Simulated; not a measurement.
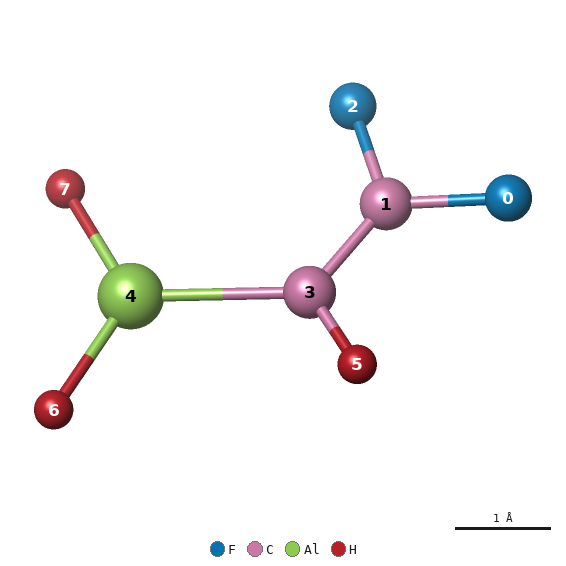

The structure as it stands in the input. Atoms are numbered from 0, in the order of the input.

Input:

```yaml
crystal:
  periodic: [false, false, false]
  atoms:
    - {symbol: F, position_ang: [1.337697, -0.238157, 2.225363]}
    - {symbol: C, position_ang: [0.666568, -0.429616, 1.110776]}
    - {symbol: F, position_ang: [0.523735, -1.724198, 0.934507]}
    - {symbol: C, position_ang: [0.211116, 0.513581, 0.302290]}
    - {symbol: Al, position_ang: [-0.768827, 0.176592, -1.322996]}
    - {symbol: H, position_ang: [0.442092, 1.519233, 0.640545]}
    - {symbol: H, position_ang: [-1.240482, 1.431461, -2.166965]}
    - {symbol: H, position_ang: [-1.079799, -1.305996, -1.779321]}
basis:
  gaussian: {orbitals: "6-31G*"}
hamiltonian: {xc: {name: r2SCAN}, dispersion: rvv10}
md: {timestep: 0.5 fs, n_steps: 30, ensemble: nvt_nose_hoover, temperature: 1000, initial_velocities: maxwell_boltzmann, seed: 673}
```

Command:

```sh
dft run in.yaml --threads 2 --pin off --events-out ev --progress --plain --max-ram 4352MiB
```

Output (its end):

```
mean field -14145.19926536 eV, -519.8264850414 hartree, gradient 1.8e-5 eV, S^2 0.000000; 1 other end points of the search recorded, 0 dependent functions left out
the calculation of the forces begins
reference -14145.19927773 eV, -519.8264854960 hartree; 23, 23 occupied and 62, 62 virtual orbitals, 918 factors
md step    30: t =    15.00 fs  T =   498.7 K  F+E_penalty+E_count = -14145.19926536 eV  E_kin = 0.386763 eV  conserved = -14144.81455867 eV  (29 SCF iters)
Total energy: -14145.19927773 eV, -519.8264854960 hartree
Atom 0 at     1.383160    -0.286895     2.295166 Å, force    -0.771076     0.649032    -1.217739 eV/Å
Atom 1 at     0.671354    -0.345054     1.151531 Å, force    -0.079004    -1.927530    -0.098761 eV/Å
Atom 2 at     0.533133    -1.671639     0.856941 Å, force     0.305449     0.472658     0.585983 eV/Å
Atom 3 at     0.112362     0.508221     0.294341 Å, force     1.061926     1.465662     1.376585 eV/Å
Atom 4 at    -0.756077     0.124232    -1.331046 Å, force    -0.619240     0.469342    -0.396952 eV/Å
Atom 5 at     0.270296     1.598837     0.449281 Å, force     0.030659    -0.692096     0.206790 eV/Å
Atom 6 at    -0.595661     1.461618    -2.193733 Å, force    -0.083763    -0.248417    -0.336564 eV/Å
Atom 7 at    -1.808407    -1.029980    -1.590400 Å, force     0.155049    -0.188651    -0.119342 eV/Å
Dipole moment:     0.069058     0.075657    -0.041634 e Å
```

Self-consistency was reached.

The run behind this (8 atoms in its input) took 2.5 min of wall time on 2 threads of Arm Neoverse V1. The host was shared with other jobs. The program was a development build.
